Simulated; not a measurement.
Input file:

```
crystal:
  periodic: [false, false, false]
  atoms:
    - {symbol: C, position_ang: [1.497079, -2.526199, -1.528231]}
    - {symbol: O, position_ang: [0.983279, -1.063774, 0.857032]}
    - {symbol: O, position_ang: [0.057171, 0.062969, -1.475432]}
    - {symbol: P, position_ang: [-1.913665, -1.911750, -0.547919]}
    - {symbol: Si, position_ang: [0.337624, -1.378555, -0.629802]}
    - {symbol: Si, position_ang: [1.049730, -0.134814, 2.237647]}
    - {symbol: Si, position_ang: [-1.628781, 0.067600, -1.676553]}
    - {symbol: H, position_ang: [1.124756, -2.764841, -2.536026]}
    - {symbol: H, position_ang: [2.483640, -2.043107, -1.625594]}
    - {symbol: H, position_ang: [1.630121, -3.465450, -0.968601]}
    - {symbol: H, position_ang: [2.111325, 0.900772, 2.098095]}
    - {symbol: H, position_ang: [-0.261507, 0.534264, 2.482004]}
    - {symbol: H, position_ang: [1.373535, -1.023388, 3.386956]}
    - {symbol: H, position_ang: [-2.242124, 1.248342, -1.008952]}
    - {symbol: H, position_ang: [-2.022397, 0.052095, -3.112984]}
    - {symbol: H, position_ang: [-1.837293, -2.683242, -1.752237]}
basis:
  gaussian:
    orbitals: def2-SVPD
output: {forces: true, orbitals: {seedname: orbitals}}
total_charge: 0
magnetization:
  spin_polarized: false
hamiltonian:
  xc: {name: PBE0}
```

Launched as:

```sh
dft run input.yaml --threads 4 --pin off --max-ram 7830MiB --events-out events.jsonl --progress --plain --runs-dir runs
```

Geometry: B3LYP/def2-SVP.

The calculation used isolated molecule in a Gaussian basis; Kohn-Sham density functional theory, functional PBE0.

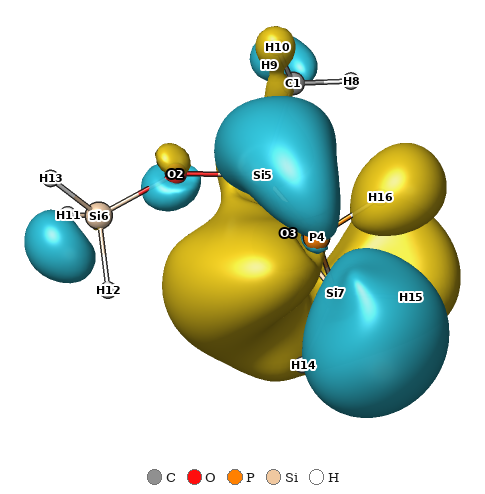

CH$_{9}$O$_{2}$PSi$_{3}$. One frontier orbital at ±0.06 Å⁻³ᐟ² (yellow and cyan are the two phases), seen across its widest extent.

### Which orbital is it: HOMO or LUMO?

The LUMO, at −0.49 eV. Its weight (Hirshfeld) is mainly on Si7 (about 35 %), P4 (about 20 %) and Si5 (about 15 %).

Cost: the run behind this (16 atoms in its input) took 11 s of wall time on 4 threads of Arm Neoverse V1. The host was shared with other jobs. The program was a development build.
